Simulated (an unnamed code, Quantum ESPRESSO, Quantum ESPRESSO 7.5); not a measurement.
## The work function of Ni(100), 5 layers, one monolayer of C on top sites, level by level

How much energy does it take to lift an electron out of Ni(100), 5 layers, one monolayer of C on top sites, and how far do the settings matter?

Calculated with Quantum ESPRESSO 7.5; plane-wave DFT, PBE, GBRV ultrasoft pseudopotentials (geometry and cross-check by the unnamed code with PAW datasets; geometry under PBE).

## Step 1: Starting point

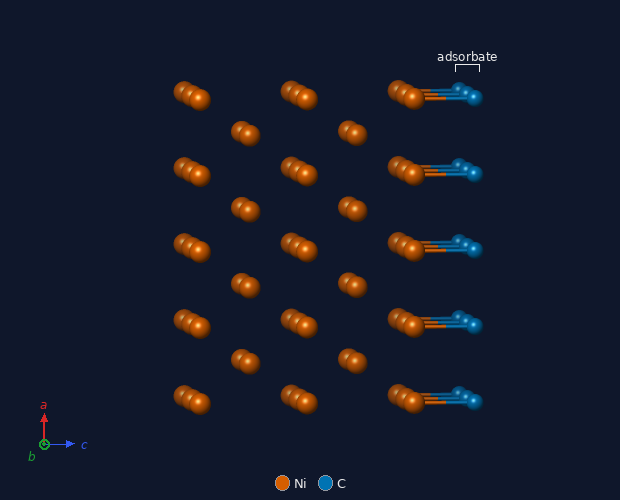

The starting structure, seen from the side, with the c axis across the page (nickel orange, carbon blue). 4×2×1 cells are drawn. Some periodic images of atoms are drawn too.

The cell holds 6 atoms: 5 Ni and 1 C. Cell: a = 2.489 Å, b = 2.489 Å, c = 26.040 Å, α = 90.0°, β = 90.0°, γ = 90.0°. It derives from Ni. Vacuum lies along c.

## Step 2: Relaxation with the unnamed code

A relaxation in the unnamed code fixes the structure of this slab for the runs on it.

input.yaml reads:

```yaml
crystal:
  lattice:
    - [2.4890158698, 0.0, 0.0]
    - [0.0, 2.4890158698, 0.0]
    - [0.0, 0.0, 26.04]
  atoms:
    - { symbol: Ni, position: [0.0, 0.0, 0.3187403994], spin: 0.7 }
    - { symbol: Ni, position: [0.5, 0.5, 0.386328725], spin: 0.7 }
    - { symbol: Ni, position: [0.0, 0.0, 0.4539170507], spin: 0.7 }
    - { symbol: Ni, position: [0.5, 0.5, 0.5215053763], spin: 0.7 }
    - { symbol: Ni, position: [0.0, 0.0, 0.589093702], spin: 0.7 }
    - { symbol: C, position: [0.0, 0.0, 0.6658986175] }
magnetization:
  spin_polarized: true
kpoints:
  mp_grid: { grid: [12, 12, 1] }
hamiltonian:
  xc: pbe
scf:
  occupations: { method: fermi_dirac, width: 0.1 }
  convergence: { dr2_threshold: 1.0e-08 }
efield:
  axis: 3
  dipole_correction: true
  ramp_position: 0.97
  ramp_width: 0.04
relax:
  f_tol: 0.01
  constraints: [{ sites: [0, 1, 2] }]
output:
  write_potential: true
  write_density: true
  volumetric_format: npy
```

On the command line:

```sh
dft run input.yaml --threads 4 --pin off --max-ram 8192MiB --backend cpu --events-out ev --progress --plain --runs-dir out
```

Numbers of over 12 decimals in the logs are rounded to 6 here.

The program printed:

```text
Engine: dft, aarch64-unknown-linux-gnu
Pseudopotentials: kind: paw
Pseudopotential: Ni, paw, valence charge 18, recommended cutoff 420 eV (normal), Ni.paw
Pseudopotential: C, paw, valence charge 4, recommended cutoff 420 eV (normal), C.paw
Functional definition: PBE
  parameter kappa = 0.804
  parameter beta = 0.066725
  exchange = pbe_x(kappa = kappa, mu = beta*pi^2/3)
  correlation = pbe_c(beta = beta)
Crystal: 6 atoms, lattice volume = 161.323 Å³
Basis set: ecut = 420 eV, 3119 PW (Γ), exchange–correlation on 36×36×360 points (8 copies of the dense FFT grid, shifted against one another)
Bands: 59, of which v1, the nominal top of the filled ones, is band 47 counted from 1 (46 counted from 0)
Symmetry: 8 space group operations
k-points: 28 of 144
Non-local potential: Ni, projectors of the file, l = 0: 3, l = 1: 2, l = 2: 3, l = 3: 1
Non-local potential: C, projectors of the file, l = 0: 2, l = 1: 2, l = 2: 1
PAW form: soft (Blöchl's): semilocal exchange-correlation on the pseudo side does not see the compensation charge
PAW one-centre angular grid: Ni, 590 points (default); XC on 64 Gauss nodes
PAW one-centre angular grid: C, 110 points (default); XC on 64 Gauss nodes
Initial density: superposition of atomic densities (neutral atoms: chi_scale 0, normalization atom)
Starting moments: Σ|m| = 3.5 μB on 5 of 6 sites
Initial wavefunctions: pseudopotential atomic-orbital guess
Functional: x = pbe(κ = 0.804, μ = 0.219515), c = pbe(β = 0.066725)
SCF iter   1: F=—  HF=-29439.074689 eV  |F-HF|=—  |Δ(HF+E_count)|=         —  Δρ=2.62e-2 (↑1.58e-2 ↓2.62e-2)  dr2=4.76e0  dr2_m=2.15e-1  M=3.520 μB ∫|m|=3.742 μB  β_m=1.00  ethr=3.10e-3  p=-0.000 e·Å  D=-1.79e-5 V/Å  ΔV_dip=0.00 eV  dr2_dipole=2.13e-2  V_vac-E_F(+/−)=7.16/7.16 eV  ⟨swp⟩=11.1  Hψ=16296  notcnv=0  defer=44
Mixer restart at iter 1: flushing history
efield: sawtooth ramp at fractional position 0.9700 (set: `efield.ramp_position`, or a place that a band, a saddle search or an elastic batch's reference lends), width 0.0400; the density the first Hamiltonian is built on has a dipole p = -0.000 e·Å; the dipole correction subtracts the counter field D = -1.79e-5 V/Å, which shifts the + side's vacuum level by +0.00 eV against the − side's; the planar-averaged density in the ramp window peaks in size at 2.5e-5 e/Å³
preconditioner: auto → LDOS  [metal: Δε(μ)=0.007 eV  Ē_g=6.841 eV  σ=0.100 eV  W_gap=0.02  n_scr=20 (ndim 8)  ℏωp=21.5 eV  f_vac=0.541  D(μ)=10.38/eV (n_scr^D=104)]
spin=Collinear: LDOS preconditioning applied to the charge; magnetization (m = ρ↑ − ρ↓) channel mixes plain (no charge-response kernel on spin).
SCF iter   2: F=—  HF=-29439.880782 eV  |F-HF|=—  |Δ(HF+E_count)|=   8.06e-1  Δρ=1.27e-2 (↑1.27e-2 ↓1.06e-2)  dr2=5.88e-1  dr2_m=8.81e-3  M=3.438 μB ∫|m|=3.848 μB  β_m=0.32  ethr=3.10e-3  p=-0.021 e·Å  D=-2.36e-2 V/Å  ΔV_dip=0.62 eV  dr2_dipole=2.66e-2  V_vac-E_F(+/−)=6.88/6.27 eV  ⟨swp⟩=2.4  Hψ=5572  notcnv=0  defer=124
density mixer auto → msr1: a metal under ldos (density of states about μ 3.46 of a free-electron gas's, 20 screened modes)
SCF iter   3: F=—  HF=-29441.645767 eV  |F-HF|=—  |Δ(HF+E_count)|=    1.76e0  Δρ=6.56e-3 (↑6.56e-3 ↓6.39e-3)  dr2=1.57e-1  dr2_m=9.52e-3  M=3.403 μB ∫|m|=3.841 μB  β_m=0.48  ethr=6.25e-4  p=-0.032 e·Å  D=-3.64e-2 V/Å  ΔV_dip=0.95 eV  dr2_dipole=5.43e-2  V_vac-E_F(+/−)=6.79/5.84 eV  ⟨swp⟩=2.4  Hψ=5467  notcnv=0  defer=128
SCF iter   4: F=—  HF=-29443.371892 eV  |F-HF|=—  |Δ(HF+E_count)|=         —  Δρ=1.11e-2 (↑8.25e-3 ↓1.11e-2)  dr2=2.42e-1  dr2_m=1.11e-1  M=3.149 μB ∫|m|=3.628 μB  β_m=0.48  ethr=1.67e-4  p=-0.046 e·Å  D=-5.19e-2 V/Å  ΔV_dip=1.35 eV  dr2_dipole=1.02e-1  V_vac-E_F(+/−)=6.71/5.36 eV  ⟨swp⟩=2.9  Hψ=6559  notcnv=0  defer=130
SCF iter   5: F=—  HF=-29443.744417 eV  |F-HF|=—  |Δ(HF+E_count)|=   3.73e-1  Δρ=8.72e-3 (↑4.82e-3 ↓8.72e-3)  dr2=6.09e-2  dr2_m=5.60e-2  M=3.007 μB ∫|m|=3.478 μB  β_m=0.74  ethr=1.67e-4  p=-0.052 e·Å  D=-5.85e-2 V/Å  ΔV_dip=1.52 eV  dr2_dipole=1.09e-2  V_vac-E_F(+/−)=6.74/5.22 eV  ⟨swp⟩=2.3  Hψ=5347  notcnv=0  defer=144
SCF iter   6: F=—  HF=-29443.979051 eV  |F-HF|=—  |Δ(HF+E_count)|=   2.35e-1  Δρ=3.33e-3 (↑3.21e-3 ↓3.33e-3)  dr2=4.15e-2  dr2_m=4.11e-3  M=2.798 μB ∫|m|=3.259 μB  β_m=0.77  ethr=6.48e-5  p=-0.060 e·Å  D=-6.73e-2 V/Å  ΔV_dip=1.75 eV  dr2_dipole=5.55e-4  V_vac-E_F(+/−)=6.75/4.99 eV  ⟨swp⟩=2.1  Hψ=6132  notcnv=0  defer=144
SCF iter   7: F=—  HF=-29443.992375 eV  |F-HF|=—  |Δ(HF+E_count)|=   1.33e-2  Δρ=5.11e-3 (↑4.04e-3 ↓5.11e-3)  dr2=1.18e-1  dr2_m=8.15e-4  M=2.767 μB ∫|m|=3.228 μB  β_m=0.57  ethr=4.42e-5  p=-0.063 e·Å  D=-7.12e-2 V/Å  ΔV_dip=1.85 eV  dr2_dipole=2.00e-2  V_vac-E_F(+/−)=6.73/4.88 eV  ⟨swp⟩=2.5  Hψ=7102  notcnv=0  defer=137  recentre
SCF iter   8: F=—  HF=-29443.964520 eV  |F-HF|=—  |Δ(HF+E_count)|=   2.79e-2  Δρ=6.93e-4 (↑5.66e-4 ↓6.93e-4)  dr2=3.36e-3  dr2_m=1.12e-4  M=2.769 μB ∫|m|=3.231 μB  β_m=0.60  ethr=4.42e-5  p=-0.063 e·Å  D=-7.08e-2 V/Å  ΔV_dip=1.84 eV  dr2_dipole=9.38e-4  V_vac-E_F(+/−)=6.71/4.87 eV  ⟨swp⟩=2.5  Hψ=6636  notcnv=0  defer=136
SCF iter   9: F=—  HF=-29443.969032 eV  |F-HF|=—  |Δ(HF+E_count)|=   4.51e-3  Δρ=6.57e-4 (↑4.27e-4 ↓6.57e-4)  dr2=7.90e-4  dr2_m=1.61e-4  M=2.790 μB ∫|m|=3.252 μB  β_m=0.65  ethr=3.58e-6  p=-0.062 e·Å  D=-6.99e-2 V/Å  ΔV_dip=1.82 eV  dr2_dipole=7.89e-6  V_vac-E_F(+/−)=6.71/4.89 eV  ⟨swp⟩=2.9  Hψ=5928  notcnv=0  defer=136
SCF iter  10: F=—  HF=-29443.969588 eV  |F-HF|=—  |Δ(HF+E_count)|=   5.56e-4  Δρ=3.23e-4 (↑2.07e-4 ↓3.23e-4)  dr2=2.74e-4  dr2_m=6.75e-5  M=2.800 μB ∫|m|=3.259 μB  β_m=0.62  ethr=8.40e-7  p=-0.062 e·Å  D=-6.92e-2 V/Å  ΔV_dip=1.80 eV  dr2_dipole=9.01e-5  V_vac-E_F(+/−)=6.71/4.91 eV  ⟨swp⟩=2.1  Hψ=5721  notcnv=0  defer=136
SCF iter  11: F=—  HF=-29443.969591 eV  |F-HF|=—  |Δ(HF+E_count)|=   2.85e-6  Δρ=1.50e-4 (↑1.24e-4 ↓1.50e-4)  dr2=5.92e-5  dr2_m=9.10e-6  M=2.797 μB ∫|m|=3.254 μB  β_m=0.55  ethr=2.91e-7  p=-0.062 e·Å  D=-6.94e-2 V/Å  ΔV_dip=1.81 eV  dr2_dipole=8.61e-8  V_vac-E_F(+/−)=6.71/4.90 eV  ⟨swp⟩=2.2  Hψ=5156  notcnv=0  defer=136
SCF iter  12: F=—  HF=-29443.969588 eV  |F-HF|=—  |Δ(HF+E_count)|=   3.14e-6  Δρ=6.37e-5 (↑6.37e-5 ↓3.21e-5)  dr2=6.64e-6  dr2_m=1.87e-6  M=2.796 μB ∫|m|=3.253 μB  β_m=0.69  ethr=6.30e-8  p=-0.062 e·Å  D=-6.94e-2 V/Å  ΔV_dip=1.81 eV  dr2_dipole=3.90e-8  V_vac-E_F(+/−)=6.71/4.90 eV  ⟨swp⟩=2.1  Hψ=4709  notcnv=0  defer=136
[...]
preconditioner: auto → LDOS  [metal: Δε(μ)=0.018 eV  Ē_g=7.146 eV  σ=0.100 eV  W_gap=0.05  n_scr=14 (ndim 8)  ℏωp=21.5 eV  f_vac=0.557  D(μ)=8.47/eV (n_scr^D=84)]
spin=Collinear: LDOS preconditioning applied to the charge; magnetization (m = ρ↑ − ρ↓) channel mixes plain (no charge-response kernel on spin).
SCF iter   2: F=—  HF=-29444.523491 eV  |F-HF|=—  |Δ(HF+E_count)|=   3.07e-5  Δρ=1.71e-4 (↑1.71e-4 ↓1.62e-4)  dr2=1.34e-4  dr2_m=1.21e-7  M=2.575 μB ∫|m|=2.947 μB  β_m=0.38  ethr=3.38e-7  p=-0.056 e·Å  D=-6.26e-2 V/Å  ΔV_dip=1.63 eV  dr2_dipole=9.49e-6  V_vac-E_F(+/−)=6.53/4.90 eV  ⟨swp⟩=2.0  Hψ=4500  notcnv=0  defer=138
density mixer auto → msr1: a metal under ldos (density of states about μ 3.08 of a free-electron gas's, 20 screened modes)
SCF iter   3: F=—  HF=-29444.523481 eV  |F-HF|=—  |Δ(HF+E_count)|=   9.87e-6  Δρ=9.92e-5 (↑9.92e-5 ↓7.49e-5)  dr2=2.05e-5  dr2_m=5.22e-6  M=2.575 μB ∫|m|=2.947 μB  β_m=0.51  ethr=1.43e-7  p=-0.056 e·Å  D=-6.25e-2 V/Å  ΔV_dip=1.63 eV  dr2_dipole=1.46e-6  V_vac-E_F(+/−)=6.53/4.90 eV  ⟨swp⟩=1.8  Hψ=3880  notcnv=0  defer=138
SCF iter   4: F=—  HF=-29444.523489 eV  |F-HF|=—  |Δ(HF+E_count)|=   7.68e-6  Δρ=4.74e-5 (↑4.74e-5 ↓3.93e-5)  dr2=8.14e-6  dr2_m=8.74e-7  M=2.575 μB ∫|m|=2.947 μB  β_m=0.45  ethr=2.18e-8  p=-0.056 e·Å  D=-6.25e-2 V/Å  ΔV_dip=1.63 eV  dr2_dipole=1.91e-8  V_vac-E_F(+/−)=6.53/4.90 eV  ⟨swp⟩=2.0  Hψ=5025  notcnv=0  defer=138
SCF iter   5: F=—  HF=-29444.523490 eV  |F-HF|=—  |Δ(HF+E_count)|=   1.30e-6  Δρ=1.17e-5 (↑1.17e-5 ↓1.05e-5)  dr2=4.56e-7  dr2_m=1.01e-7  M=2.575 μB ∫|m|=2.946 μB  β_m=0.53  ethr=8.66e-9  p=-0.056 e·Å  D=-6.24e-2 V/Å  ΔV_dip=1.63 eV  dr2_dipole=1.05e-7  V_vac-E_F(+/−)=6.53/4.90 eV  ⟨swp⟩=2.0  Hψ=4837  notcnv=0  defer=138
SCF iter   6: F=—  HF=-29444.523491 eV  |F-HF|=—  |Δ(HF+E_count)|=   1.17e-6  Δρ=7.85e-6 (↑7.85e-6 ↓7.12e-6)  dr2=3.83e-7  dr2_m=3.61e-8  M=2.575 μB ∫|m|=2.946 μB  β_m=0.50  ethr=4.85e-10  p=-0.056 e·Å  D=-6.24e-2 V/Å  ΔV_dip=1.63 eV  dr2_dipole=2.79e-8  V_vac-E_F(+/−)=6.53/4.90 eV  ⟨swp⟩=3.1  Hψ=6493  notcnv=0  defer=138
SCF iter   7: F=—  HF=-29444.523491 eV  |F-HF|=—  |Δ(HF+E_count)|=   3.95e-7  Δρ=3.95e-6 (↑3.64e-6 ↓3.95e-6)  dr2=1.80e-8  dr2_m=1.63e-8  M=2.575 μB ∫|m|=2.946 μB  β_m=0.57  ethr=4.07e-10  p=-0.056 e·Å  D=-6.24e-2 V/Å  ΔV_dip=1.63 eV  dr2_dipole=1.51e-9  V_vac-E_F(+/−)=6.53/4.90 eV  ⟨swp⟩=2.0  Hψ=4561  notcnv=0  defer=138
SCF iter   8: F=—  HF=-29444.523491 eV  |F-HF|=—  |Δ(HF+E_count)|=   2.61e-8  Δρ=2.06e-6 (↑2.06e-6 ↓1.95e-6)  dr2=1.45e-8  dr2_m=4.23e-9  M=2.575 μB ∫|m|=2.946 μB  β_m=0.63  ethr=1.91e-11  p=-0.056 e·Å  D=-6.24e-2 V/Å  ΔV_dip=1.63 eV  dr2_dipole=4.03e-9  V_vac-E_F(+/−)=6.53/4.90 eV  ⟨swp⟩=2.7  Hψ=6261  notcnv=0  defer=138
SCF iter   9: F=—  HF=-29444.523491 eV  |F-HF|=—  |Δ(HF+E_count)|=   2.40e-8  Δρ=1.52e-6 (↑1.52e-6 ↓6.55e-7)  dr2=5.40e-9  dr2_m=8.22e-10  M=2.575 μB ∫|m|=2.946 μB  β_m=0.55  ethr=1.54e-11  p=-0.056 e·Å  D=-6.24e-2 V/Å  ΔV_dip=1.63 eV  dr2_dipole=4.19e-10  V_vac-E_F(+/−)=6.53/4.90 eV  ⟨swp⟩=2.3  Hψ=5494  notcnv=0  defer=138
SCF iter  10: F=—  HF=-29444.523491 eV  |F-HF|=—  |Δ(HF+E_count)|=   1.34e-9  Δρ=2.10e-6 (↑5.28e-7 ↓2.10e-6)  dr2=2.23e-8  dr2_m=1.09e-9  M=2.575 μB ∫|m|=2.946 μB  β_m=0.49  ethr=5.75e-12  p=-0.056 e·Å  D=-6.24e-2 V/Å  ΔV_dip=1.63 eV  dr2_dipole=6.07e-9  V_vac-E_F(+/−)=6.53/4.90 eV  ⟨swp⟩=2.3  Hψ=5316  notcnv=0  defer=138
SCF iter  11: F=-29444.523491 eV  HF=-29444.523491 eV  |F-HF|=1.58e-9  |Δ(HF+E_count)|=  2.44e-10  Δρ=7.59e-7 (↑1.69e-7 ↓7.59e-7)  dr2=3.62e-9  dr2_m=2.02e-10  M=2.575 μB ∫|m|=2.946 μB  ethr=5.75e-12  p=-0.056 e·Å  D=-6.24e-2 V/Å  ΔV_dip=1.63 eV  dr2_dipole=1.09e-9  V_vac-E_F(+/−)=6.53/4.90 eV  ⟨swp⟩=7.1  Hψ=19810  notcnv=0
SCF 6 converged in 11 iterations: F = -29444.523491 eV  dr2 = 3.62e-9
relax step   6: F+E_penalty+E_count = -29444.52349147 eV  Δ(F+E_penalty+E_count) = -1.406e-4 eV  max|allowed force component| = 9.085e-4 eV/Å  Δτ_max = 0.0053 Å  (11 SCF iters, accepted)
NSCF: frozen V_eff on 28 k-points
the band table was solved once a step of the walk had ended and its energy, with any forces and stress, was formed, with the checks that follow a solve (17402 applications of the Hamiltonian). They found nothing against the state; the energy, forces and stress were not computed again (output.eigenvalues in the input reference)
WARN: The output density's exchange-correlation potential varies sharply where the density is thin. Do not read a vacuum level from v_tot or v_xc, or from such a field of the output density. On a cell that repeats whose density bears no net charge and no dipole along the vacuum's axis use v_es (v_loc + v_h of the components); under efield.dipole_correction with no amplitude use v_es + v_field, which holds any externa [...]
SCF converged after 11 iterations
Magnetization: 2.5748 μB (48.2874 up, 45.7126 down)
Absolute magnetization: 2.9489 μB (∫|ρ↑−ρ↓|, with the PAW one-centre terms)
Spin contamination: 0.0735 ħ² per cell (⟨S²⟩ above its minimum at these occupations)
Per-site moments (μB) at R_I (Å): [(0.760033, 1.026719), (0.695602, 1.026719), (0.650495, 1.020918), (0.548978, 1.020918), (0.059368, 0.690771), (0.00638574, 0.690771)]
Free energy (F): -29444.523491 eV
Harris-Foulkes:  -29444.523491 eV  (|F-HF|=1.58e-9)
Internal energy: -29444.246313 eV  (E = F + TS)
E sigma→0 (E₀):  -29444.384902 eV
Entropy (-TS):   -0.277178 eV (-46.196 meV/atom)
Fermi energy:    3.081837 eV
Dipole field:    D = -0.062365 V/Å  (p = -0.055600 e·Å, saw-weighted, corrected)
Work function:   Φ+ = 6.5258 eV   Φ− = 4.9018 eV
Levels:          The Fermi level and band energies are counted from a zero that moves with the ramp; work functions are not
--- Per-component energies (eV) ---
  E_band       = -2790.101063
  E_kinetic    = 1485.764014
  E_local      = -249474.847811  (includes V_loc(G=0)·N_el)
  E_nonlocal   = 3209.482051
  E_hartree    = 122613.858413
  E_xc         = -466.447294
  E_vxc        = -598.584985  (∫ρ·V_xc dr)
  E_paw        = -8248.702096  (= ΣΔE_a)
  E_vpaw       = -2635.487587  (= ΣTr[D̂ρ^β])
  E_aug_tail   = 0.002527  (compensation charges beyond the density's cutoff)
  E_efield     = 0.001734  (sawtooth field / dipole correction)
  E_vefield    = -4.143621  (∫n·V_field dr)
  E_ewald      = 101436.642150
  E_smearing   = -0.277178  (= −TS)
  E_closure    = 0.000000  (closes the sum)
  Σ components = -29444.523491   (vs F -29444.523491, Δ=0.00e0)
--- Forces (eV/Å), atoms counted from 1 ---
  atom   1  Ni    -0.00000000     0.00000000     0.32287105
  atom   2  Ni    -0.00000000     0.00000000    -0.36321905
  atom   3  Ni    -0.00000000     0.00000000     0.04142762
  atom   4  Ni    -0.00000000     0.00000000     0.00020277
  atom   5  Ni    -0.00000000     0.00000000    -0.00090847
  atom   6  C      0.00000000     0.00000000    -0.00037795
  max |Σ_I F_I| component: 4.03e-6 eV/Å
--- Band table (eV; the first three rows and the last of 56) ---
  k-point 0 ↑: bands = [... 43 lower, 2.1558, 2.1558, 2.2702, 2.4547, 2.5316, 2.5316, 2.5735, 2.8855, ... 8 higher]
  k-point 1 ↑: bands = [... 43 lower, 1.9916, 2.1425, 2.2716, 2.3307, 2.3784, 2.5011, 2.5884, 3.3346, ... 8 higher]
  k-point 2 ↑: bands = [... 43 lower, 1.9233, 2.0424, 2.2741, 2.2919, 2.4822, 2.5333, 2.5866, 4.0528, ... 8 higher]
  k-point 27 ↓: bands = [... 43 lower, 3.3017, 3.4609, 3.4723, 3.5927, 3.7655, 5.9960, 6.4231, 6.4231, ... 8 higher]
--- Relaxed structure (6 steps of the walk, 6 accepted, 0 SCFs on fresh bases) ---
  F+E_penalty+E_count = -29444.52349147 eV   max|allowed force component| = 9.085e-4 eV/Å
  atoms:
    - { symbol: Ni, position: [0.0, 0.0, 0.3187403994] }
    - { symbol: Ni, position: [0.5, 0.5, 0.386328725] }
    - { symbol: Ni, position: [0.0, 0.0, 0.4539170507] }
    - { symbol: Ni, position: [0.5, 0.5, 0.520739] }
    - { symbol: Ni, position: [0, 0.0, 0.591548] }
    - { symbol: C, position: [0, 0.0, 0.655857] }
```

Elapsed: 2.5 min, on 4 threads of Arm Neoverse V1, shared host; peak memory 0.75 GiB; 9.7 min of CPU time.

The steps of the relaxation:

```csv
step,energy less that of the first step (eV),largest force component (eV/Å)
1,0.0000,2.4707
2,-0.2660,2.3010
3,-0.4057,3.0222
4,-0.5478,0.4636
5,-0.5538,0.0724
6,-0.5539,0.0009
```

Forces are held to the 8 operations that the run works with; a distortion that breaks them can't arise in this run.

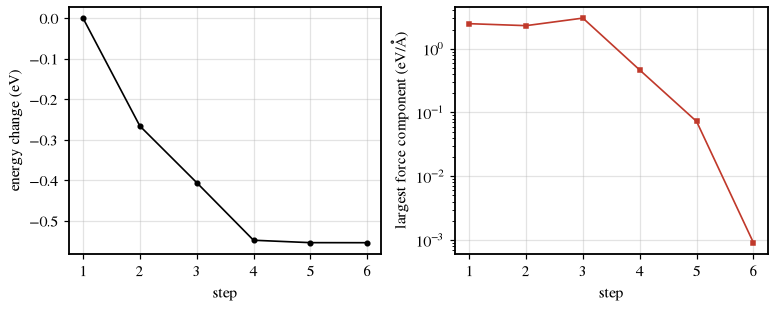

Energy and largest force along the relaxation.

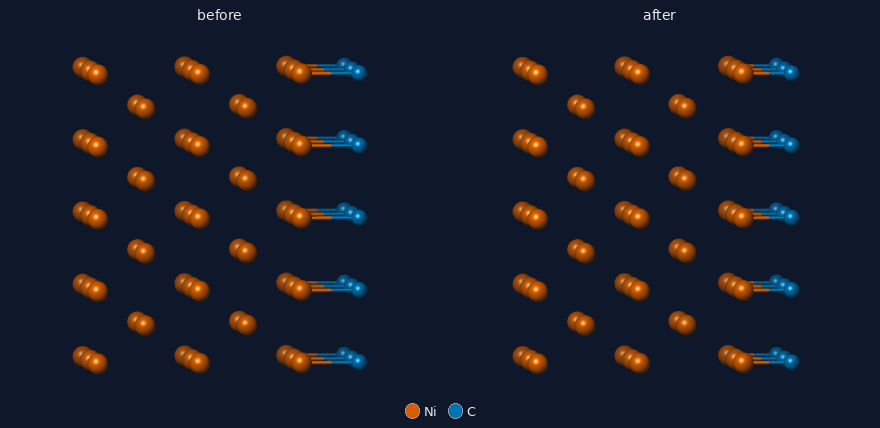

The structure before and after the relaxation, drawn at the same scale.

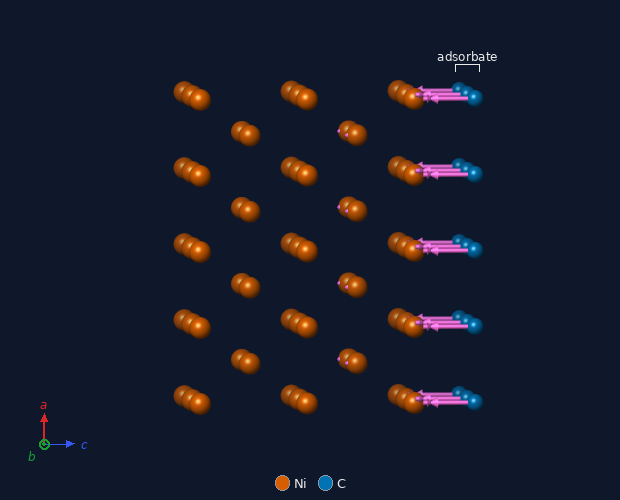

Displacements in the relaxation, exaggerated; the longest in the cell stands for 0.26 Å. 4×2×1 cells are drawn. Some periodic images of atoms are drawn too.

The atoms that moved most (Å):

```csv
atom,dx,dy,dz,length
C6,0.000,0.000,-0.261,0.261
Ni5,0.000,0.000,0.064,0.064
Ni4,0.000,0.000,-0.020,0.020
```

The relaxed structure:

```cif
data_structure
_symmetry_space_group_name_H-M 'P 1'
_symmetry_Int_Tables_number 1
_cell_length_a 2.4890
_cell_length_b 2.4890
_cell_length_c 26.0400
_cell_angle_alpha 90.000
_cell_angle_beta 90.000
_cell_angle_gamma 90.000
_cell_volume 161.32
loop_
_atom_site_label
_atom_site_type_symbol
_atom_site_fract_x
_atom_site_fract_y
_atom_site_fract_z
_atom_site_occupancy
Ni1 Ni 0.00000 0.00000 0.31874 1
Ni2 Ni 0.50000 0.50000 0.38633 1
Ni3 Ni 0.00000 0.00000 0.45392 1
Ni4 Ni 0.50000 0.50000 0.52074 1
Ni5 Ni 0.00000 0.00000 0.59155 1
C6 C 0.00000 0.00000 0.65586 1
```

The relaxation lowers the energy by 92 meV an atom. Held were the atoms numbered 1, 2 and 3; the forces quoted are those on the free ones.

Numbers from this step:

- free energy: -29444.5235 eV
- energy at zero smearing: -29444.3849 eV
- smearing term TS: 0.2772 eV
- Fermi energy: 3.082 eV
- total moment: 2.575 μB
- absolute magnetization: 2.949 μB
- site moments: 0.7600, 0.6956, 0.6505, 0.5490, 0.05937, 0.006386 μB
- symmetry operations: 8
- work function of the upper face: 6.526 eV
- work function of the lower face: 4.902 eV
- dipole along the normal: -0.05560 e·Å

(Continued in part 2 of 12.)

[Logs are printed without paths, hosts, clocks, repeated set-up lines and the standing remarks that a program may print on its own settings, such as how far it seeks lower states.]

[Hosts, paths, dates, database ids (printed as entryN), source tags and the programs' standing remarks are cut or masked in the printed files.]

[Maps of the electrostatic potential energy from the unnamed code leave out the sawtooth potential of an applied field or a dipole correction, so their vacuum need not be flat; planar profiles and work functions include it.]
